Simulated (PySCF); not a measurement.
O: atomic calculation

System: O, configuration 1s2 2s2 2p4, multiplicity 3.
Method: unrestricted HF, x2c-TZVPall, spin-free X2C-1e, Gaussian nucleus (PySCF).

## Summary

- outcome: converged
- total energy: −74.867874 hartree
- ⟨S²⟩: 2.008
- ⟨L²⟩: 2.01
- SCF iterations: 12
- hardware: 1 thread of Arm Neoverse V1, 23 GiB of memory available, shared host

## Notes

To bear in mind: level shift left on, which raises the virtual orbital energies.

## The input
```python
from pyscf import gto, scf, dft, mp, cc
import basis_set_exchange as bse
mol = gto.M(atom="O 0 0 0", charge=0, spin=2, symmetry="D2h",
            basis=gto.basis.parse(bse.get_basis("x2c-TZVPall", elements=["O"], fmt="nwchem", header=False)),
            nucmod="G")
mf = scf.UHF(mol).sfx2c1e()
mf.irrep_nelec = {'Ag': (2, 2), 'B1u': (1, 0), 'B2u': (1, 1), 'B3u': (1, 0)}
mf.kernel()
```

The script is an equivalent of what the driver set up; the driver computed the properties (radii, ⟨L²⟩, response) afterwards. It also set what the script leaves out: max_cycle = 50, level_shift = 0.5, guess = 1e. It held the occupations shell by shell, which the script's counts by irreducible representation don't always enforce.

The run was one of a batch that the task file lists, launched with:
```bash
OMP_NUM_THREADS=1 python <driver script> TASK.json OUT
```

## The program's output (extracts)
```
damping factor = 0
level_shift factor = 0.5
DIIS = <class 'pyscf.scf.diis.CDIIS'>
diis_start_cycle = 1
diis_space = 10
diis_damp = 0
SCF conv_tol = 1e-09
SCF conv_tol_grad = None
number electrons alpha = 5  beta = 3
irrep_nelec {'Ag': (2, 2), 'B1g': (0, 0), 'B2g': (0, 0), 'B3g': (0, 0), 'Au': (0, 0), 'B1u': (1, 0), 'B2u': (1, 1), 'B3u': (1, 0)}
alpha HOMO (B2u) = 0.580697468306043  LUMO (Ag) = 1.04553227997582
  HOMO = 0.642369198152  LUMO = 0.873486477211  gap/eV = 6.28902
cycle= 1 E= -74.6567599680307  delta_E= -5.48  |g|= 0.799  |ddm|=  3.3
alpha HOMO (B2u) = -0.814209938040009  LUMO (Ag) = 0.881692983502809
  HOMO = -0.67503113175  LUMO = 0.36460493342  gap/eV = 28.28994
cycle= 2 E= -74.8546088827633  delta_E= -0.198  |g|= 0.171  |ddm|= 0.432
alpha HOMO (B2u) = -0.63663282356568  LUMO (Ag) = 0.953731629994536
  HOMO = -0.528051361158  LUMO = 0.571745118083  gap/eV = 29.92699
cycle= 3 E= -74.865732696978  delta_E= -0.0111  |g|= 0.0568  |ddm|= 0.128
alpha HOMO (B2u) = -0.610021537591831  LUMO (Ag) = 0.972062279279292
  HOMO = -0.512980697088  LUMO = 0.601615144515  gap/eV = 30.32970
cycle= 4 E= -74.8675995363697  delta_E= -0.00187  |g|= 0.0155  |ddm|= 0.0556
alpha HOMO (B2u) = -0.612427812641369  LUMO (Ag) = 0.971288427837777
  HOMO = -0.51823121782  LUMO = 0.599147942781  gap/eV = 30.40544
cycle= 5 E= -74.8678159240704  delta_E= -0.000216  |g|= 0.00652  |ddm|= 0.0154
alpha HOMO (B2u) = -0.61026716776265  LUMO (Ag) = 0.971809448581482
  HOMO = -0.519262859267  LUMO = 0.600343748936  gap/eV = 30.46605
cycle= 6 E= -74.8678637373242  delta_E= -4.78e-05  |g|= 0.00253  |ddm|= 0.00782
alpha HOMO (B2u) = -0.609933578069261  LUMO (Ag) = 0.971749162335215
  HOMO = -0.520370624891  LUMO = 0.600270471818  gap/eV = 30.49420
cycle= 7 E= -74.8678723606728  delta_E= -8.62e-06  |g|= 0.000971  |ddm|= 0.00355
alpha HOMO (B2u) = -0.609721872345705  LUMO (Ag) = 0.971709860281521
  HOMO = -0.520496492766  LUMO = 0.600234605351  gap/eV = 30.49665
cycle= 8 E= -74.8678735993592  delta_E= -1.24e-06  |g|= 0.000347  |ddm|= 0.00145
alpha HOMO (B2u) = -0.609676504234303  LUMO (Ag) = 0.971716145788662
  HOMO = -0.520550967842  LUMO = 0.600254733138  gap/eV = 30.49868
cycle= 9 E= -74.8678737494768  delta_E= -1.5e-07  |g|= 0.000127  |ddm|= 0.000545
alpha HOMO (B2u) = -0.609664891997724  LUMO (Ag) = 0.97171095961891
  HOMO = -0.520550355351  LUMO = 0.600250457605  gap/eV = 30.49854
cycle= 10 E= -74.8678737664526  delta_E= -1.7e-08  |g|= 3.87e-05  |ddm|= 0.000185
alpha HOMO (B2u) = -0.609665092631353  LUMO (Ag) = 0.971711650981206
  HOMO = -0.520548765975  LUMO = 0.600251919122  gap/eV = 30.49854
cycle= 11 E= -74.8678737680277  delta_E= -1.58e-09  |g|= 1.25e-05  |ddm|= 5.48e-05
alpha HOMO (B2u) = -0.609665160574961  LUMO (Ag) = 0.971711518533269
  HOMO = -0.520548258992  LUMO = 0.600251682528  gap/eV = 30.49852
cycle= 12 E= -74.8678737681845  delta_E= -1.57e-10  |g|= 3.81e-06  |ddm|= 1.67e-05
converged SCF energy = -74.8678737681845  <S^2> = 2.0082022  2S+1 = 3.0054631
```

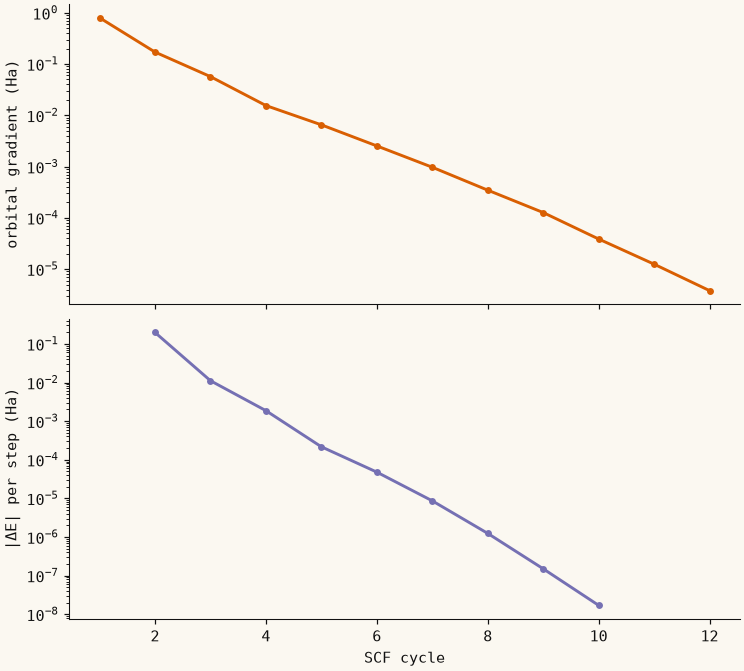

Fig. 1: Convergence: orbital gradient and change of the energy from step to step (the smallest changes aren't drawn) against the SCF cycle. The residual falls at every step. It goes from 0.80 to 3.8×10⁻⁶ in 12 steps.

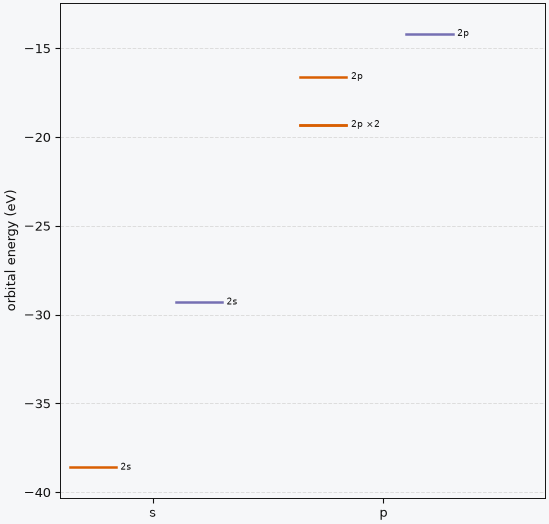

Fig. 2: Orbital energies of the mean field, from the top down to −38.6 eV, by angular momentum, α spin at the left of each column and β at the right; ×n counts the orbitals under one label. The highest filled orbital is 2p β at −14.2 eV, the lowest empty one p β at 16.3 eV.

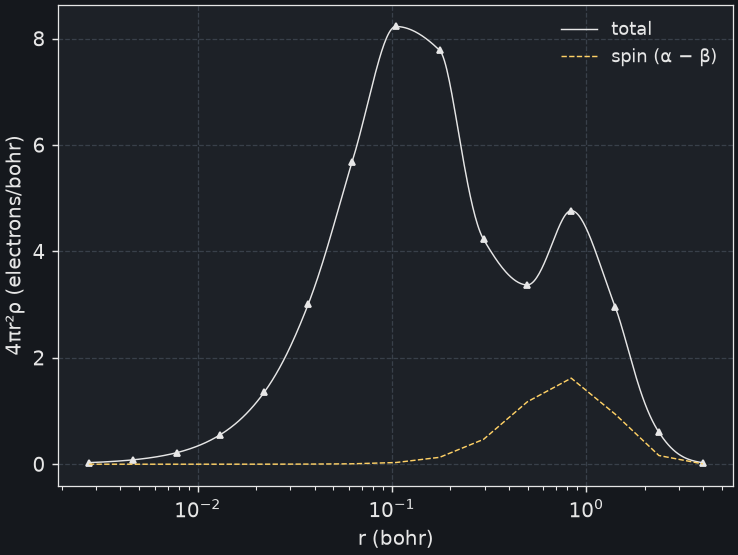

Fig. 3: Spherically averaged radial density 4πr²ρ of the mean field and its spin part; markers are the stored points, which are sparse, and the line is a monotone interpolation between them. The largest stored value is 8.23 electrons/bohr at r = 0.10 bohr. Root-mean-square radii of the shells: 1s 0.230, 2s 1.26, 2p 1.40 bohr.

The PySCF run behind this needed 0.12 s of wall time on one thread of Arm Neoverse V1. The machine was shared with other jobs, which can slow a run. Work shared with other runs, such as the integrals, isn't counted.
